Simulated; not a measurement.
**Molecular dynamics of CH$_{6}$BN (part 1 of 2)**

System: CH$_{6}$BN.
Method: RKS PBE/def2-SVP.

It belongs to a series of runs on one base structure; here: dynamics from the last frame of an earlier run. Figures and captions count atoms from 1; the log counts them from 0 in places.

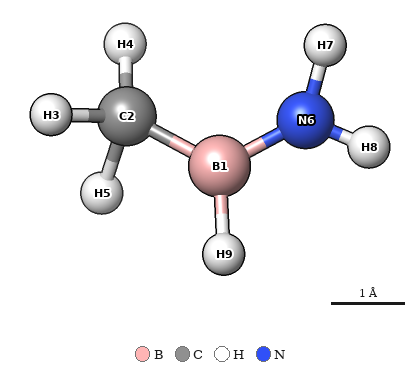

Fig. 1: The input geometry (ball-and-stick view, seen at a tilt; atoms are numbered from 1 in the order of the input). Bond lengths as drawn: B–C 1.50 Å, B–H 1.25 Å, B–N 1.36 Å, C–H 1.23 to 1.31 Å and H–N 0.95 to 1.08 Å.

The input:
```yaml
crystal:
  periodic: [false, false, false]
  atoms:
    - { symbol: B, position_ang: [0.11971, 0.235723, 0.044403] }
    - { symbol: C, position_ang: [0.071552, -0.135799, 1.496168] }
    - { symbol: H, position_ang: [-0.851153, -0.658977, 2.117564] }
    - { symbol: H, position_ang: [1.102895, -0.383627, 2.134485] }
    - { symbol: H, position_ang: [-0.331983, 1.084885, 1.756255] }
    - { symbol: "N", position_ang: [1.20856, -0.058891, -0.713317] }
    - { symbol: H, position_ang: [1.869105, -0.918524, -0.700336] }
    - { symbol: H, position_ang: [1.450224, 0.287853, -1.5683] }
    - { symbol: H, position_ang: [-0.732091, 0.973194, -0.485675] }
basis:
  gaussian: { orbitals: def2-SVP }
hamiltonian:
  xc: pbe
md:
  timestep: 1.0
  n_steps: 100
  ensemble: nvt_nose_hoover
  temperature: 700.0
  initial_velocities: maxwell_boltzmann
  seed: 407091
```

Machine: 1 thread of Arm Neoverse V1, 24 GiB of memory available, shared host.

Launched with:
```bash
dft run input.yaml --threads 1 --pin off --max-ram 2048MiB --backend cpu --events-out ev --progress --plain --runs-dir out
```

Output:
```
Engine: dft, aarch64-unknown-linux-gnu
Functional definition: PBE
  parameter kappa = 0.804
  parameter beta = 0.06672455060314922
  exchange = pbe_x(kappa = kappa, mu = beta*pi^2/3)
  correlation = pbe_c(beta = beta)
832 factors; their error is unknown
mean field evaluation 1: about -3281.6031 eV, gradient 7.1e1 eV
mean field evaluation 2: about -3252.7638 eV, gradient 1.2e2 eV
mean field evaluation 4: about -3293.2340 eV, gradient 1.2e1 eV
mean field evaluation 8: about -3293.5944 eV, gradient 1.5e-1 eV
mean field evaluation 16: about -3293.5608 eV, gradient 1.0e-4 eV
mean field -3293.56081923 eV, -121.0361276511 hartree, gradient 1.6e-5 eV, S^2 0.000000; 0 other end points of the search recorded, 0 dependent functions left out
the calculation of the forces begins
reference -3293.56085068 eV, -121.0361288068 hartree; 12, 12 occupied and 60, 60 virtual orbitals, 832 factors
md step     0: t =     0.00 fs  T =   700.0 K  F+E_penalty+E_count = -3293.56081923 eV  E_kin = 0.633374 eV  conserved = -3292.92744524 eV  (27 SCF iters)
these checks for a lower state are left out or cut short: starts, cluster_reference, orbital_swaps, neighbouring_geometries, increment
832 factors; their error is unknown
mean field -3294.04308447 eV, -121.0538505718 hartree, gradient 8.4e-6 eV, S^2 0.000000; 0 other end points of the search recorded, 0 dependent functions left out
the calculation of the forces begins
reference -3294.04311591 eV, -121.0538517270 hartree; 12, 12 occupied and 60, 60 virtual orbitals, 832 factors
md step     1: t =     1.00 fs  T =  1199.3 K  F+E_penalty+E_count = -3294.04308447 eV  E_kin = 1.085129 eV  conserved = -3292.95793586 eV  (29 SCF iters)
[... from here on the SCF iterations and repeated set-up lines of each step are left out, up to the last step ...]
md step     2: t =     2.00 fs  T =  1618.2 K  F+E_penalty+E_count = -3294.45651279 eV  E_kin = 1.464219 eV  conserved = -3292.99206367 eV  (28 SCF iters)
md step     3: t =     3.00 fs  T =  1469.3 K  F+E_penalty+E_count = -3294.32360279 eV  E_kin = 1.329426 eV  conserved = -3292.99339306 eV  (28 SCF iters)
md step     4: t =     4.00 fs  T =   909.3 K  F+E_penalty+E_count = -3293.75120396 eV  E_kin = 0.822764 eV  conserved = -3292.92701383 eV  (27 SCF iters)
md step     5: t =     5.00 fs  T =   855.4 K  F+E_penalty+E_count = -3293.68923599 eV  E_kin = 0.773949 eV  conserved = -3292.91331557 eV  (26 SCF iters)
md step     6: t =     6.00 fs  T =  1468.0 K  F+E_penalty+E_count = -3294.31533426 eV  E_kin = 1.328234 eV  conserved = -3292.98432961 eV  (26 SCF iters)
md step     7: t =     7.00 fs  T =  1824.5 K  F+E_penalty+E_count = -3294.65675180 eV  E_kin = 1.650835 eV  conserved = -3293.00170123 eV  (27 SCF iters)
md step     8: t =     8.00 fs  T =  1527.9 K  F+E_penalty+E_count = -3294.35580566 eV  E_kin = 1.382443 eV  conserved = -3292.96724394 eV  (28 SCF iters)
md step     9: t =     9.00 fs  T =  1018.2 K  F+E_penalty+E_count = -3293.86217581 eV  E_kin = 0.921297 eV  conserved = -3292.93305139 eV  (30 SCF iters)
md step    10: t =    10.00 fs  T =   789.9 K  F+E_penalty+E_count = -3293.65924143 eV  E_kin = 0.714709 eV  conserved = -3292.93540312 eV  (30 SCF iters)
md step    11: t =    11.00 fs  T =   872.7 K  F+E_penalty+E_count = -3293.74544384 eV  E_kin = 0.789669 eV  conserved = -3292.94541805 eV  (28 SCF iters)
md step    12: t =    12.00 fs  T =  1116.5 K  F+E_penalty+E_count = -3293.96832532 eV  E_kin = 1.010225 eV  conserved = -3292.94622070 eV  (29 SCF iters)
md step    13: t =    13.00 fs  T =  1473.1 K  F+E_penalty+E_count = -3294.29695688 eV  E_kin = 1.332864 eV  conserved = -3292.95008175 eV  (28 SCF iters)
md step    14: t =    14.00 fs  T =  1832.1 K  F+E_penalty+E_count = -3294.65119944 eV  E_kin = 1.657695 eV  conserved = -3292.97643578 eV  (28 SCF iters)
md step    15: t =    15.00 fs  T =  1842.8 K  F+E_penalty+E_count = -3294.68472915 eV  E_kin = 1.667412 eV  conserved = -3292.99633982 eV  (28 SCF iters)
md step    16: t =    16.00 fs  T =  1385.2 K  F+E_penalty+E_count = -3294.22976877 eV  E_kin = 1.253387 eV  conserved = -3292.95152773 eV  (28 SCF iters)
md step    17: t =    17.00 fs  T =  1145.0 K  F+E_penalty+E_count = -3293.98172657 eV  E_kin = 1.036033 eV  conserved = -3292.91755636 eV  (26 SCF iters)
md step    18: t =    18.00 fs  T =  1489.2 K  F+E_penalty+E_count = -3294.35364875 eV  E_kin = 1.347463 eV  conserved = -3292.97443714 eV  (26 SCF iters)
md step    19: t =    19.00 fs  T =  1748.6 K  F+E_penalty+E_count = -3294.60511539 eV  E_kin = 1.582208 eV  conserved = -3292.98638842 eV  (28 SCF iters)
md step    20: t =    20.00 fs  T =  1569.7 K  F+E_penalty+E_count = -3294.43097697 eV  E_kin = 1.420311 eV  conserved = -3292.96883687 eV  (28 SCF iters)
md step    21: t =    21.00 fs  T =  1141.9 K  F+E_penalty+E_count = -3294.02943259 eV  E_kin = 1.033252 eV  conserved = -3292.94971655 eV  (28 SCF iters)
md step    22: t =    22.00 fs  T =   783.8 K  F+E_penalty+E_count = -3293.69189589 eV  E_kin = 0.709237 eV  conserved = -3292.93278179 eV  (29 SCF iters)
md step    23: t =    23.00 fs  T =   781.4 K  F+E_penalty+E_count = -3293.68619005 eV  E_kin = 0.707028 eV  conserved = -3292.92647770 eV  (29 SCF iters)
md step    24: t =    24.00 fs  T =  1205.9 K  F+E_penalty+E_count = -3294.09308749 eV  E_kin = 1.091157 eV  conserved = -3292.94563608 eV  (29 SCF iters)
md step    25: t =    25.00 fs  T =  1764.3 K  F+E_penalty+E_count = -3294.63058015 eV  E_kin = 1.596395 eV  conserved = -3292.97227573 eV  (29 SCF iters)
md step    26: t =    26.00 fs  T =  2028.0 K  F+E_penalty+E_count = -3294.89562106 eV  E_kin = 1.834958 eV  conserved = -3292.99107706 eV  (28 SCF iters)
md step    27: t =    27.00 fs  T =  1747.8 K  F+E_penalty+E_count = -3294.64386123 eV  E_kin = 1.581430 eV  conserved = -3292.98459692 eV  (27 SCF iters)
md step    28: t =    28.00 fs  T =  1199.4 K  F+E_penalty+E_count = -3294.09692380 eV  E_kin = 1.085259 eV  conserved = -3292.92700103 eV  (26 SCF iters)
md step    29: t =    29.00 fs  T =  1168.4 K  F+E_penalty+E_count = -3294.07958946 eV  E_kin = 1.057190 eV  conserved = -3292.93205439 eV  (26 SCF iters)
md step    30: t =    30.00 fs  T =  1550.8 K  F+E_penalty+E_count = -3294.50043747 eV  E_kin = 1.403234 eV  conserved = -3293.00013003 eV  (26 SCF iters)
md step    31: t =    31.00 fs  T =  1494.2 K  F+E_penalty+E_count = -3294.44051668 eV  E_kin = 1.351983 eV  conserved = -3292.98361257 eV  (28 SCF iters)
md step    32: t =    32.00 fs  T =  1055.7 K  F+E_penalty+E_count = -3294.00989280 eV  E_kin = 0.955205 eV  conserved = -3292.94294808 eV  (28 SCF iters)
md step    33: t =    33.00 fs  T =   772.7 K  F+E_penalty+E_count = -3293.75338584 eV  E_kin = 0.699172 eV  conserved = -3292.93748587 eV  (27 SCF iters)
md step    34: t =    34.00 fs  T =   777.2 K  F+E_penalty+E_count = -3293.77376010 eV  E_kin = 0.703187 eV  conserved = -3292.94958511 eV  (27 SCF iters)
md step    35: t =    35.00 fs  T =   911.6 K  F+E_penalty+E_count = -3293.90210314 eV  E_kin = 0.824802 eV  conserved = -3292.95164438 eV  (29 SCF iters)
md step    36: t =    36.00 fs  T =  1130.5 K  F+E_penalty+E_count = -3294.10029737 eV  E_kin = 1.022876 eV  conserved = -3292.94605303 eV  (29 SCF iters)
md step    37: t =    37.00 fs  T =  1477.8 K  F+E_penalty+E_count = -3294.43267878 eV  E_kin = 1.337158 eV  conserved = -3292.95669252 eV  (28 SCF iters)
md step    38: t =    38.00 fs  T =  1774.6 K  F+E_penalty+E_count = -3294.74109418 eV  E_kin = 1.605728 eV  conserved = -3292.98690260 eV  (26 SCF iters)
md step    39: t =    39.00 fs  T =  1642.4 K  F+E_penalty+E_count = -3294.63816527 eV  E_kin = 1.486061 eV  conserved = -3292.99307465 eV  (26 SCF iters)
md step    40: t =    40.00 fs  T =  1172.1 K  F+E_penalty+E_count = -3294.16195743 eV  E_kin = 1.060561 eV  conserved = -3292.93333972 eV  (26 SCF iters)
md step    41: t =    41.00 fs  T =  1114.0 K  F+E_penalty+E_count = -3294.12460011 eV  E_kin = 1.007995 eV  conserved = -3292.94104705 eV  (27 SCF iters)
md step    42: t =    42.00 fs  T =  1416.7 K  F+E_penalty+E_count = -3294.45462441 eV  E_kin = 1.281898 eV  conserved = -3292.98870188 eV  (29 SCF iters)
md step    43: t =    43.00 fs  T =  1420.8 K  F+E_penalty+E_count = -3294.45843381 eV  E_kin = 1.285597 eV  conserved = -3292.97907781 eV  (27 SCF iters)
md step    44: t =    44.00 fs  T =  1092.9 K  F+E_penalty+E_count = -3294.15077014 eV  E_kin = 0.988864 eV  conserved = -3292.95930985 eV  (28 SCF iters)
md step    45: t =    45.00 fs  T =   725.6 K  F+E_penalty+E_count = -3293.80772603 eV  E_kin = 0.656501 eV  conserved = -3292.94214649 eV  (28 SCF iters)
md step    46: t =    46.00 fs  T =   604.0 K  F+E_penalty+E_count = -3293.69518178 eV  E_kin = 0.546519 eV  conserved = -3292.93483432 eV  (29 SCF iters)
md step    47: t =    47.00 fs  T =   828.3 K  F+E_penalty+E_count = -3293.91525018 eV  E_kin = 0.749463 eV  conserved = -3292.94685161 eV  (29 SCF iters)
md step    48: t =    48.00 fs  T =  1225.6 K  F+E_penalty+E_count = -3294.29672043 eV  E_kin = 1.108986 eV  conserved = -3292.96143957 eV  (28 SCF iters)
md step    49: t =    49.00 fs  T =  1539.5 K  F+E_penalty+E_count = -3294.60530665 eV  E_kin = 1.392954 eV  conserved = -3292.97597572 eV  (27 SCF iters)
md step    50: t =    50.00 fs  T =  1536.9 K  F+E_penalty+E_count = -3294.62808453 eV  E_kin = 1.390620 eV  conserved = -3292.98957991 eV  (27 SCF iters)
md step    51: t =    51.00 fs  T =  1143.9 K  F+E_penalty+E_count = -3294.25853697 eV  E_kin = 1.035004 eV  conserved = -3292.96537377 eV  (27 SCF iters)
md step    52: t =    52.00 fs  T =   877.9 K  F+E_penalty+E_count = -3293.97519818 eV  E_kin = 0.794296 eV  conserved = -3292.91488619 eV  (28 SCF iters)
md step    53: t =    53.00 fs  T =  1234.7 K  F+E_penalty+E_count = -3294.37025834 eV  E_kin = 1.117214 eV  conserved = -3292.97875748 eV  (27 SCF iters)
md step    54: t =    54.00 fs  T =  1534.9 K  F+E_penalty+E_count = -3294.67238460 eV  E_kin = 1.388819 eV  conserved = -3292.99827222 eV  (28 SCF iters)
md step    55: t =    55.00 fs  T =  1367.2 K  F+E_penalty+E_count = -3294.49650099 eV  E_kin = 1.237097 eV  conserved = -3292.96233450 eV  (27 SCF iters)
md step    56: t =    56.00 fs  T =  1103.2 K  F+E_penalty+E_count = -3294.25748672 eV  E_kin = 0.998153 eV  conserved = -3292.95206517 eV  (28 SCF iters)
md step    57: t =    57.00 fs  T =   944.1 K  F+E_penalty+E_count = -3294.12515684 eV  E_kin = 0.854224 eV  conserved = -3292.95513004 eV  (28 SCF iters)
md step    58: t =    58.00 fs  T =   876.9 K  F+E_penalty+E_count = -3294.06920755 eV  E_kin = 0.793406 eV  conserved = -3292.95237704 eV  (28 SCF iters)
md step    59: t =    59.00 fs  T =   944.2 K  F+E_penalty+E_count = -3294.13209932 eV  E_kin = 0.854301 eV  conserved = -3292.94673656 eV  (26 SCF iters)
md step    60: t =    60.00 fs  T =  1223.8 K  F+E_penalty+E_count = -3294.39733296 eV  E_kin = 1.107318 eV  conserved = -3292.94982386 eV  (29 SCF iters)
md step    61: t =    61.00 fs  T =  1629.3 K  F+E_penalty+E_count = -3294.80171512 eV  E_kin = 1.474249 eV  conserved = -3292.97511771 eV  (26 SCF iters)
md step    62: t =    62.00 fs  T =  1781.1 K  F+E_penalty+E_count = -3294.98190451 eV  E_kin = 1.611581 eV  conserved = -3293.00313549 eV  (26 SCF iters)
md step    63: t =    63.00 fs  T =  1376.9 K  F+E_penalty+E_count = -3294.60693945 eV  E_kin = 1.245824 eV  conserved = -3292.97987308 eV  (26 SCF iters)
md step    64: t =    64.00 fs  T =   932.4 K  F+E_penalty+E_count = -3294.14877780 eV  E_kin = 0.843696 eV  conserved = -3292.91342611 eV  (27 SCF iters)
md step    65: t =    65.00 fs  T =  1175.7 K  F+E_penalty+E_count = -3294.43284430 eV  E_kin = 1.063813 eV  conserved = -3292.96783636 eV  (28 SCF iters)
md step    66: t =    66.00 fs  T =  1549.0 K  F+E_penalty+E_count = -3294.81372174 eV  E_kin = 1.401562 eV  conserved = -3292.99854798 eV  (27 SCF iters)
md step    67: t =    67.00 fs  T =  1464.6 K  F+E_penalty+E_count = -3294.73166285 eV  E_kin = 1.325223 eV  conserved = -3292.97890464 eV  (27 SCF iters)
md step    68: t =    68.00 fs  T =  1093.0 K  F+E_penalty+E_count = -3294.38629984 eV  E_kin = 0.988989 eV  conserved = -3292.95782198 eV  (28 SCF iters)
md step    69: t =    69.00 fs  T =   779.1 K  F+E_penalty+E_count = -3294.09688047 eV  E_kin = 0.704984 eV  conserved = -3292.94363472 eV  (29 SCF iters)
md step    70: t =    70.00 fs  T =   753.1 K  F+E_penalty+E_count = -3294.08055129 eV  E_kin = 0.681399 eV  conserved = -3292.94375263 eV  (27 SCF iters)
md step    71: t =    71.00 fs  T =  1005.9 K  F+E_penalty+E_count = -3294.33224191 eV  E_kin = 0.910147 eV  conserved = -3292.95855903 eV  (29 SCF iters)
md step    72: t =    72.00 fs  T =  1306.3 K  F+E_penalty+E_count = -3294.63118703 eV  E_kin = 1.181966 eV  conserved = -3292.97500390 eV  (27 SCF iters)
md step    73: t =    73.00 fs  T =  1405.7 K  F+E_penalty+E_count = -3294.74123480 eV  E_kin = 1.271924 eV  conserved = -3292.98250057 eV  (29 SCF iters)
md step    74: t =    74.00 fs  T =  1215.1 K  F+E_penalty+E_count = -3294.58088196 eV  E_kin = 1.099464 eV  conserved = -3292.98235474 eV  (27 SCF iters)
md step    75: t =    75.00 fs  T =   877.1 K  F+E_penalty+E_count = -3294.25464632 eV  E_kin = 0.793628 eV  conserved = -3292.95215676 eV  (29 SCF iters)
md step    76: t =    76.00 fs  T =   880.1 K  F+E_penalty+E_count = -3294.25723214 eV  E_kin = 0.796308 eV  conserved = -3292.94388208 eV  (28 SCF iters)
md step    77: t =    77.00 fs  T =  1217.2 K  F+E_penalty+E_count = -3294.62784456 eV  E_kin = 1.101370 eV  conserved = -3292.99973108 eV  (28 SCF iters)
md step    78: t =    78.00 fs  T =  1245.2 K  F+E_penalty+E_count = -3294.64753099 eV  E_kin = 1.126685 eV  conserved = -3292.98271621 eV  (27 SCF iters)
md step    79: t =    79.00 fs  T =  1005.0 K  F+E_penalty+E_count = -3294.41750980 eV  E_kin = 0.909375 eV  conserved = -3292.95959962 eV  (29 SCF iters)
md step    80: t =    80.00 fs  T =   804.5 K  F+E_penalty+E_count = -3294.24368555 eV  E_kin = 0.727894 eV  conserved = -3292.95893609 eV  (29 SCF iters)
md step    81: t =    81.00 fs  T =   693.0 K  F+E_penalty+E_count = -3294.15275947 eV  E_kin = 0.627042 eV  conserved = -3292.96205676 eV  (29 SCF iters)
md step    82: t =    82.00 fs  T =   643.6 K  F+E_penalty+E_count = -3294.10985700 eV  E_kin = 0.582302 eV  conserved = -3292.95791467 eV  (30 SCF iters)
md step    83: t =    83.00 fs  T =   718.4 K  F+E_penalty+E_count = -3294.18029383 eV  E_kin = 0.650024 eV  conserved = -3292.95464011 eV  (30 SCF iters)
md step    84: t =    84.00 fs  T =   939.5 K  F+E_penalty+E_count = -3294.40116386 eV  E_kin = 0.850101 eV  conserved = -3292.96825508 eV  (29 SCF iters)
md step    85: t =    85.00 fs  T =  1107.0 K  F+E_penalty+E_count = -3294.58253014 eV  E_kin = 1.001663 eV  conserved = -3292.98928529 eV  (29 SCF iters)
md step    86: t =    86.00 fs  T =   933.0 K  F+E_penalty+E_count = -3294.44140416 eV  E_kin = 0.844219 eV  conserved = -3292.99691441 eV  (28 SCF iters)
md step    87: t =    87.00 fs  T =   531.8 K  F+E_penalty+E_count = -3294.02607526 eV  E_kin = 0.481195 eV  conserved = -3292.93843912 eV  (28 SCF iters)
md step    88: t =    88.00 fs  T =   622.3 K  F+E_penalty+E_count = -3294.12635274 eV  E_kin = 0.563071 eV  conserved = -3292.95208751 eV  (29 SCF iters)
md step    89: t =    89.00 fs  T =  1066.4 K  F+E_penalty+E_count = -3294.58387666 eV  E_kin = 0.964882 eV  conserved = -3293.00098332 eV  (27 SCF iters)
md step    90: t =    90.00 fs  T =  1159.8 K  F+E_penalty+E_count = -3294.66523222 eV  E_kin = 1.049411 eV  conserved = -3292.98889724 eV  (26 SCF iters)
md step    91: t =    91.00 fs  T =   909.7 K  F+E_penalty+E_count = -3294.42481405 eV  E_kin = 0.823104 eV  conserved = -3292.96655181 eV  (29 SCF iters)
```

Time and hardware: the PBE/def2-SVP dynamics run behind this (9 atoms in its input) needed 2.5 min (wall time) on one thread of Arm Neoverse V1. The machine was shared, so the time is rough. The program was a development build.
